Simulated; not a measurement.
# Run report: H$_{2}$, geometry relaxation

The run: geometry relaxation of H$_{2}$. Method and program: RHF-CCSD(T), frozen core/aug-cc-pVTZ.

Figures and captions count atoms from 1; the log counts them from 0 in places.

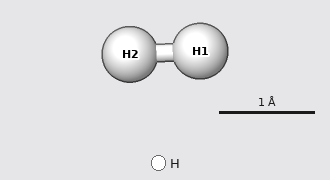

*The input geometry (ball-and-stick view, seen at an oblique angle; atoms are numbered from 1 in the order of the input).*

Input file
```yaml
crystal:
  periodic: [false, false, false]
  atoms:
    - { symbol: H, position_ang: [0.0, 0.0, 0.0] }
    - { symbol: H, position_ang: [0.74, 0.0, 0.0] }
basis:
  gaussian: { orbitals: aug-cc-pVTZ }
hamiltonian:
  xc: hf
output:
  forces: true
correlation:
  method: ccsd_t
relax:
  f_tol: 0.003
  max_steps: 120
```

Machine: 1 thread of Arm Neoverse V1, 24 GiB of memory available, shared host.

Run as:
```bash
dft run input.yaml --threads 1 --pin off --max-ram 2560MiB --backend cpu --events-out ev --progress --plain --runs-dir out
```

The program's output
```
The last accepted step is kept in [file] (removed where the run ends without a failure and the disk answers)
Engine: dft, aarch64-unknown-linux-gnu
Functional definition: HF
  exchange = exact_x
  correlation = 0
288 factors; integrals over basis functions are off by at most 2.3e-4 eV
mean field evaluation 1: about -30.7409 eV, gradient 3.6e0 eV
mean field evaluation 2: about -30.7409 eV, gradient 3.6e0 eV
mean field evaluation 4: about -30.8314 eV, gradient 6.6e-2 eV
mean field evaluation 8: about -30.8314 eV, gradient 4.1e-7 eV
mean field -30.83142530 eV, -1.1330339817 hartree, gradient 4.1e-7 eV, S^2 0.000000; 0 other end points of the search recorded, 0 dependent functions left out
reference -30.83142530 eV, -1.1330339817 hartree; 1, 1 occupied and 45, 45 virtual orbitals, 288 factors
second order -0.87034425 eV of doubles, -0.00000000 eV of singles
cycle   1  -1.01229493 eV  change   -1.4e-1 eV  update   2.5e-2
cycle   2  -1.07678466 eV  change   -6.4e-2 eV  update   9.0e-3
cycle   3  -1.07740066 eV  change   -6.2e-4 eV  update   1.1e-3
cycle   4  -1.07750374 eV  change   -1.0e-4 eV  update   1.5e-4
cycle   5  -1.07745772 eV  change    4.6e-5 eV  update   2.9e-5
cycle   6  -1.07745368 eV  change    4.0e-6 eV  update   5.6e-6
cycle   7  -1.07745552 eV  change   -1.8e-6 eV  update   1.1e-6
perturbative tasks: 0 of 4
perturbative correction 0.00000000 eV, 0.0000000000 hartree
the calculation of the forces begins
relax step   1: F+E_penalty+E_count = -31.90888083 eV  Δ(F+E_penalty+E_count) = +0.000e0 eV  max|allowed force component| = 1.080e-1 eV/Å  Δτ_max = 0.0000 Å  (31 SCF iters, accepted)
these checks for a lower state are left out or cut short: starts, cluster_reference, orbital_swaps, neighbouring_geometries, increment
288 factors; integrals over basis functions are off by at most 2.3e-4 eV
mean field evaluation 16: about -30.8307 eV, gradient 1.3e-1 eV
mean field -30.83067686 eV, -1.1330064768 hartree, gradient 1.7e-6 eV, S^2 0.000000; 0 other end points of the search recorded, 0 dependent functions left out
reference -30.83067686 eV, -1.1330064768 hartree; 1, 1 occupied and 45, 45 virtual orbitals, 288 factors
second order -0.87067484 eV of doubles, -0.00000000 eV of singles
cycle   1  -1.01285104 eV  change   -1.4e-1 eV  update   2.6e-2
cycle   2  -1.07768486 eV  change   -6.5e-2 eV  update   9.0e-3
cycle   3  -1.07830778 eV  change   -6.2e-4 eV  update   1.1e-3
cycle   4  -1.07841308 eV  change   -1.1e-4 eV  update   1.6e-4
cycle   5  -1.07836615 eV  change    4.7e-5 eV  update   2.9e-5
cycle   6  -1.07836234 eV  change    3.8e-6 eV  update   5.6e-6
cycle   7  -1.07836417 eV  change   -1.8e-6 eV  update   1.1e-6
perturbative tasks: 0 of 4
perturbative correction -0.00000000 eV, -0.0000000000 hartree
the calculation of the forces begins
relax step   2: F+E_penalty+E_count = -31.90904103 eV  Δ(F+E_penalty+E_count) = -1.602e-4 eV  max|allowed force component| = 5.793e-3 eV/Å  Δτ_max = 0.0014 Å  (19 SCF iters, accepted)
these checks for a lower state are left out or cut short: starts, cluster_reference, orbital_swaps, neighbouring_geometries, increment
288 factors; integrals over basis functions are off by at most 2.3e-4 eV
mean field -30.83062521 eV, -1.1330045789 hartree, gradient 1.7e-6 eV, S^2 0.000000; 0 other end points of the search recorded, 0 dependent functions left out
reference -30.83062521 eV, -1.1330045789 hartree; 1, 1 occupied and 45, 45 virtual orbitals, 288 factors
second order -0.87069382 eV of doubles, -0.00000000 eV of singles
cycle   1  -1.01288291 eV  change   -1.4e-1 eV  update   2.6e-2
cycle   2  -1.07773642 eV  change   -6.5e-2 eV  update   9.1e-3
cycle   3  -1.07835988 eV  change   -6.2e-4 eV  update   1.1e-3
cycle   4  -1.07846498 eV  change   -1.1e-4 eV  update   1.6e-4
cycle   5  -1.07841838 eV  change    4.7e-5 eV  update   2.9e-5
cycle   6  -1.07841430 eV  change    4.1e-6 eV  update   5.6e-6
cycle   7  -1.07841624 eV  change   -1.9e-6 eV  update   1.1e-6
perturbative tasks: 0 of 4
perturbative correction -0.00000000 eV, -0.0000000000 hartree
the calculation of the forces begins
relax step   3: F+E_penalty+E_count = -31.90904145 eV  Δ(F+E_penalty+E_count) = -4.242e-7 eV  max|allowed force component| = 1.330e-5 eV/Å  Δτ_max = 0.0001 Å  (16 SCF iters, accepted)
288 factors; integrals over basis functions are off by at most 2.3e-4 eV
mean field evaluation 32: about -30.8307 eV, gradient 6.1e-4 eV
mean field -30.83062521 eV, -1.1330045789 hartree, gradient 1.7e-6 eV, S^2 0.000000; 1 other end points of the search recorded, 0 dependent functions left out
reference -30.83062521 eV, -1.1330045789 hartree; 1, 1 occupied and 45, 45 virtual orbitals, 288 factors
second order -0.87069382 eV of doubles, -0.00000000 eV of singles
cycle   1  -1.01288291 eV  change   -1.4e-1 eV  update   2.6e-2
cycle   2  -1.07773642 eV  change   -6.5e-2 eV  update   9.1e-3
cycle   3  -1.07835988 eV  change   -6.2e-4 eV  update   1.1e-3
cycle   4  -1.07846498 eV  change   -1.1e-4 eV  update   1.6e-4
cycle   5  -1.07841838 eV  change    4.7e-5 eV  update   2.9e-5
cycle   6  -1.07841430 eV  change    4.1e-6 eV  update   5.6e-6
cycle   7  -1.07841624 eV  change   -1.9e-6 eV  update   1.1e-6
```

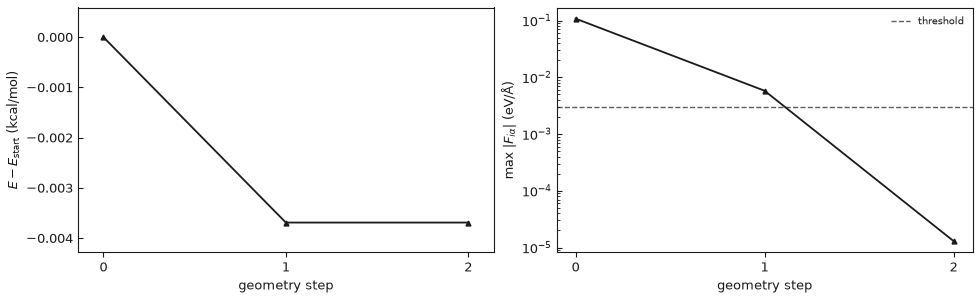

*Progress of the relaxation, step by step (the first geometry is step 0 here and step 1 in the log).*

After 2 geometry steps the energy has fallen by next to nothing (0.0 kcal/mol). The largest force component goes from 0.11 to under 0.0001 eV/Å. No atom moves by more than 0.005 Å after the best rigid fit.

```
perturbative tasks: 0 of 4
perturbative correction -0.00000000 eV, -0.0000000000 hartree
the calculation of the forces begins
Total energy: -31.90904145 eV, -1.1726356446 hartree
Atom 0 at    -0.001490     0.000000     0.000000 Å, force    -0.000013     0.000000    -0.000000 eV/Å
Atom 1 at     0.741490    -0.000000    -0.000000 Å, force     0.000013    -0.000000     0.000000 eV/Å
Dipole moment:     0.000000     0.000000     0.000000 e Å
```

Trajectory as extended XYZ (Å, eV, eV/Å), 3 frames, from step=1 to step=3
```
2
Properties=species:S:1:pos:R:3:forces:R:3 step=1 energy=-31.90888
H     0.0000    0.0000    0.0000   -0.1080   0.0000   0.0000
H     0.7400    0.0000    0.0000    0.1080   0.0000   0.0000
2
Properties=species:S:1:pos:R:3:forces:R:3 step=2 energy=-31.90904
H    -0.0014    0.0000    0.0000   -0.0058   0.0000   0.0000
H     0.7414    0.0000    0.0000    0.0058   0.0000   0.0000
2
Properties=species:S:1:pos:R:3:forces:R:3 step=3 energy=-31.90904
H    -0.0015    0.0000    0.0000    0.0000   0.0000   0.0000
H     0.7415    0.0000    0.0000    0.0000   0.0000   0.0000
```

Summary

```tsv
quantity	value
outcome	converged
total energy	−31.9090 eV
mean-field energy	−30.8306 eV
T1 diagnostic	0.005
largest force (length of the vector) at the end	under 0.001 eV/Å
wall time	1.5 s
peak memory	0.1 GiB
```
